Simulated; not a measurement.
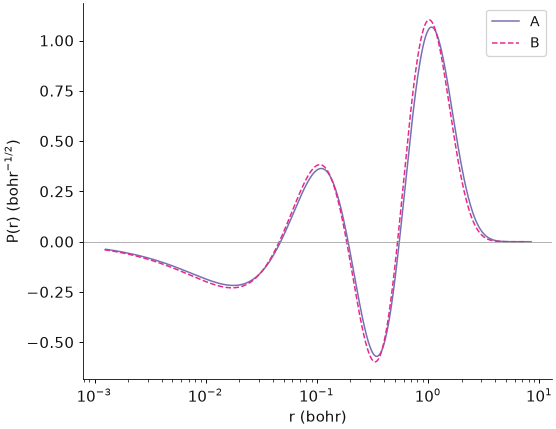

Two nuclei with the same 36 electrons, [Kr], were computed: Nb⁵⁺; Zr⁴⁺. Method: scalar-relativistic Kohn-Sham, PBE, spin-unpolarised, spherical densities, finite nucleus; computed with the in-house radial solver.

The plot shows P(r) = r R(r) of the 4s orbital in both runs (large components where relativistic).

**Assign A and B.**

A is Zr⁴⁺ (⟨r⟩ = 1.19 bohr, eigenvalue −95.6 eV); B is Nb⁵⁺ (⟨r⟩ = 1.12 bohr, eigenvalue −119.1 eV). The larger nuclear charge pulls the orbital in.

Cost: of two timed runs behind this, the shorter took 3.9 s of wall time and the longer 4 s, on one thread (processor not recorded).
